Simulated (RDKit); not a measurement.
## Single-point calculation of C₂H₈OSSi

The run: single-point calculation of C₂H₈OSSi, SMILES CC(O)[SiH2]S. Method and program: MMFF94S (RDKit 2026.09.1).

A bond length was changed on purpose from its optimised value.

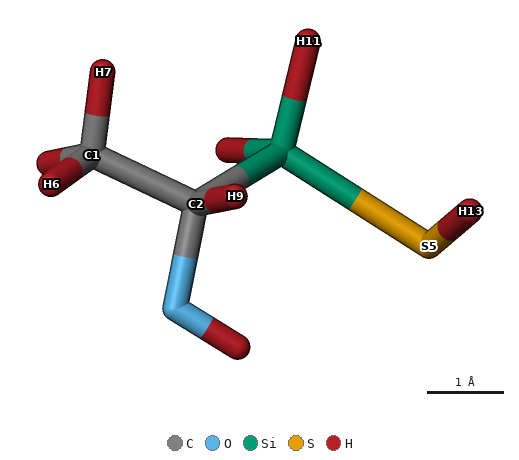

The structure as given in the input (stick view, seen at a tilt; atoms are numbered from 1 in the order of the input).

## Input file (ff.py)
```python
import json
import numpy as np
from rdkit import Chem
from rdkit.Chem import AllChem

mol = Chem.MolFromMolFile("mol.sdf", removeHs=False)
symbols = [a.GetSymbol() for a in mol.GetAtoms()]
start = mol.GetConformer().GetPositions().copy()

props = AllChem.MMFFGetMoleculeProperties(mol, mmffVariant="MMFF94s")
props.SetMMFFDielectricConstant(80.0)
ff = AllChem.MMFFGetMoleculeForceField(mol, props)
e = ff.CalcEnergy()
g = np.array(ff.CalcGrad()).reshape(-1, 3)
print(f"MMFF94s energy {e:.5f} kcal/mol, gradient norm {np.linalg.norm(g):.4f} kcal/mol/angstrom")
print("atom  type  charge   gradient")
for i, a in enumerate(symbols):
    print(f"{a:<2}{i + 1:<3} {props.GetMMFFAtomType(i):4d} {props.GetMMFFPartialCharge(i):8.4f}  " + " ".join(f"{c:9.4f}" for c in g[i]))
names = ["Bond", "Angle", "StretchBend", "Oop", "Torsion", "VdW", "Ele"]
terms = []
for name in names:
    for other in names:
        getattr(props, f"SetMMFF{other}Term")(other == name)
    terms.append(AllChem.MMFFGetMoleculeForceField(mol, props).CalcEnergy())
    print(f"{name:<12} {terms[-1]:11.5f} kcal/mol")
json.dump(dict(symbols=symbols, start=start.tolist(), energy=e, gradient=g.tolist(), charges_other=[props.GetMMFFPartialCharge(i) for i in range(len(symbols))], atom_types=[str(props.GetMMFFAtomType(i)) for i in range(len(symbols))], energy_term_names=names, energy_terms=terms), open("results.json", "w"))
```

## File mol.sdf
```

     RDKit          3D

 13 12  0  0  0  0  0  0  0  0999 V2000
   -0.7884   -0.3742    1.5589 C   0  0  0  0  0  0  0  0  0  0  0  0
    0.1177    0.2339    0.4974 C   0  0  1  0  0  0  0  0  0  0  0  0
    1.4210    0.0587    1.0060 O   0  0  0  0  0  0  0  0  0  0  0  0
   -0.1252   -0.4311   -1.2601 Si  0  0  0  0  0  4  0  0  0  0  0  0
    1.4660    0.4618   -2.6849 S   0  0  0  0  0  0  0  0  0  0  0  0
   -0.6488    0.1474    2.5222 H   0  0  0  0  0  0  0  0  0  0  0  0
   -1.8579   -0.1531    1.2845 H   0  0  0  0  0  0  0  0  0  0  0  0
   -0.6488   -1.3906    1.6709 H   0  0  0  0  0  0  0  0  0  0  0  0
   -0.0348    1.3372    0.4895 H   0  0  0  0  0  0  0  0  0  0  0  0
    2.0856    0.4008    0.3812 H   0  0  0  0  0  0  0  0  0  0  0  0
   -1.5347    0.0041   -1.7354 H   0  0  0  0  0  0  0  0  0  0  0  0
   -0.0785   -1.9144   -1.2747 H   0  0  0  0  0  0  0  0  0  0  0  0
    0.9366    1.7471   -2.6999 H   0  0  0  0  0  0  0  0  0  0  0  0
  2  1  1  0
  3  2  1  0
  4  2  1  0
  5  4  1  0
  6  1  1  0
  7  1  1  0
  8  1  1  0
  2  9  1  6
 10  3  1  0
 11  4  1  0
 12  4  1  0
 13  5  1  0
M  END
$$$$
```

Hardware: 1 thread of Intel Xeon (Sapphire Rapids), 176 GiB of memory available, shared host.

Run as:
```bash
python ff.py
```

## The program's output
```
MMFF94s energy 11.05225 kcal/mol, gradient norm 116.8668 kcal/mol/angstrom
atom  type  charge   gradient
C 1      1   0.0000    38.9943  -69.8170   13.0553
C 2      1   0.1995    -4.6762  -15.5206    7.5058
O 3      6  -0.6800   -23.6877    6.4439   -6.6787
Si4     19   0.8105     7.1815  -15.9502   13.4833
S 5     15  -0.5100    30.1020  -11.0876  -20.5999
H 6      5   0.0000    -4.7968    8.2020    2.2051
H 7      5   0.0000   -15.5812   10.3911   -4.0621
H 8      5   0.0000    -6.9643   49.5909   -8.0335
H 9      5   0.0000     3.8049   12.1760    3.5109
H 10    21   0.4000     6.1029   -1.1997    1.1838
H 11     5  -0.2000   -17.1269    3.9527   -2.2499
H 12     5  -0.2000    -3.9065    0.1607    1.5474
H 13    71   0.1800    -9.4461   22.6578   -0.8674
Bond             7.08839 kcal/mol
Angle            2.06445 kcal/mol
StretchBend     -0.42128 kcal/mol
Oop              0.00000 kcal/mol
Torsion         -0.39081 kcal/mol
VdW              2.35910 kcal/mol
Ele              0.35238 kcal/mol
```

## Key numbers

| quantity | value |
| --- | --- |
| outcome | converged |
| total energy | 0.017613 hartree |
| largest force | 3.514 eV/Å |
| peak memory | 0.073 GiB |

Settings chosen away from the usual ones: eps.

Run time: the RDKit run behind this (13 atoms in its input) needed 0.2 s on one thread of Intel Xeon Platinum 8488C (Sapphire Rapids). The machine was shared with other jobs, which can slow a run.
